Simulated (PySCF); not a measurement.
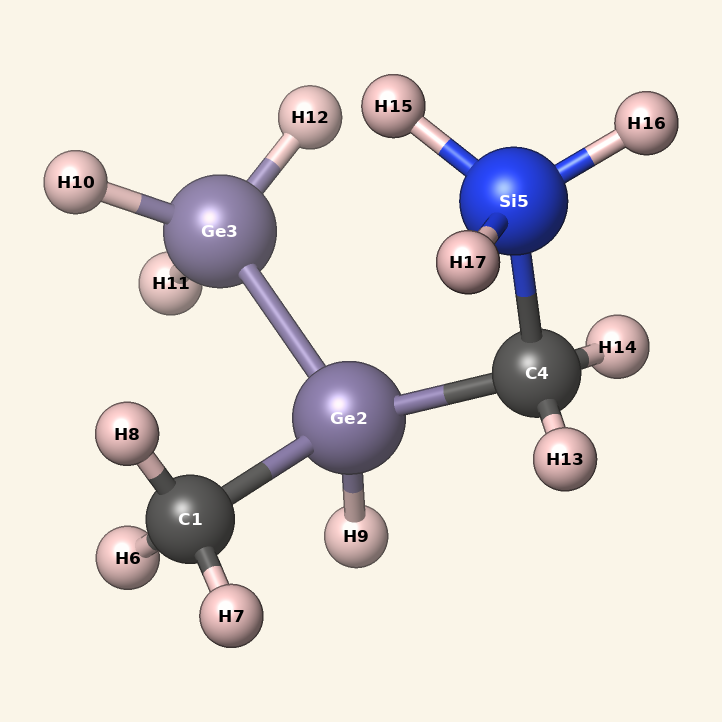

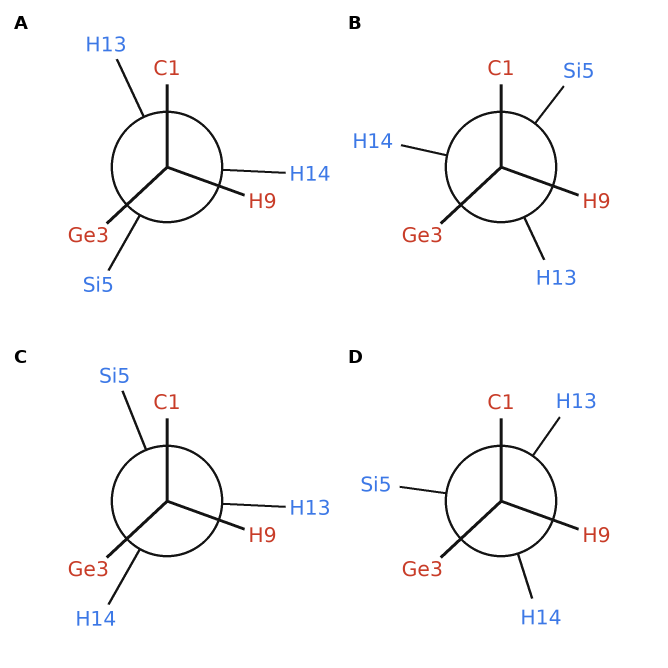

Distant atoms are faded towards the background colour. Bonds that would overlap in a projection are set slightly apart. Geometry: a frame of a GFN2-xTB molecular-dynamics simulation, not a minimum.

Question: Which Newman projection shows the view along Ge2–C4, with Ge2 in front?

Answer: D. The torsion angle Ge3–Ge2–C4–Si5 is 51°, synclinal (gauche).

Time and hardware: the PBE0/pcSseg-1 NMR shielding run behind this (17 atoms in its input) took 97 s on one thread (processor not recorded).
